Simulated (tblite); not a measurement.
Run report: C₃H₆BrSSi (charge −1), relaxed scan

C₃H₆BrSSi, charge −1, SMILES Br[SiH-][C@H]1CCS1, computed with GFN2-xTB relaxed scan under a harmonic restraint, gas phase (tblite 0.8.0).

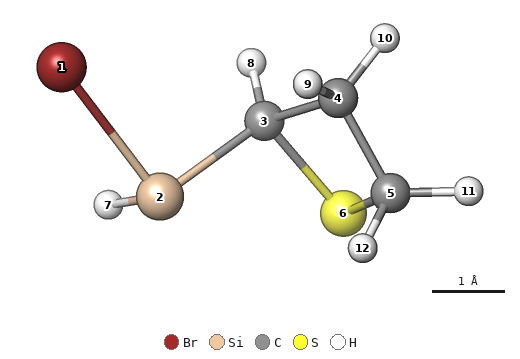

**Figure 1.** The structure (ball-and-stick view, seen at a tilt; atoms are numbered from 1 in the order of the input). Bond lengths as drawn: Br–Si 2.40 Å, C–C 1.52 Å, C–H 1.09 to 1.10 Å, C–S 1.83 to 1.85 Å, C–Si 1.92 Å and H–Si 1.49 Å.

## Input file
```
{"job": {"xc": "GFN2-xTB", "basis": "xTB", "coordinate": [["t", [6, 0, 2, 1], 0.3333333333333333], ["t", [0, 2, 6, 1], 0.3333333333333333], ["t", [2, 6, 0, 1], 0.3333333333333333]], "kind": "drive"}, "charge": -1, "multiplicity": 1}
Br     3.082238     1.401273     0.442306
Si     1.530554     0.421547    -1.103053
C      0.487737    -0.555282     0.173437
C     -0.638802     0.273913     0.776195
C     -1.598825     0.039913    -0.381363
S     -0.703393    -1.459171    -0.921509
H      2.447780    -0.695469    -1.461041
H      0.973549    -1.244942     0.873064
H     -0.382952     1.321685     0.957817
H     -1.032916    -0.154585     1.704507
H     -2.643432    -0.150033    -0.132172
H     -1.520340     0.800466    -1.159028
```

The first line tells a small driver script what to run in tblite; the rest is the geometry in Å.

Machine: 1 CPU thread, shared host.

Launch command:
```bash
OMP_NUM_THREADS=1 python <driver script> task.json out
```

## Output
```
point  coordinate     E/eV
  0    -41.800     -510.08860
  1    -31.100     -509.68635
  2    -18.800     -509.11082
  3     -0.400     -508.61619
  4     12.700     -509.60996
  5     27.600     -509.83012
  6     39.800     -510.04817
  7     49.300     -510.09100
```

## Results in brief

| quantity | value |
| --- | --- |
| outcome | converged |
| wall time | 1.9 s |
| peak memory | 0.19 GiB |

Hardware used: one thread of Arm Neoverse V2. The machine was shared with other jobs.
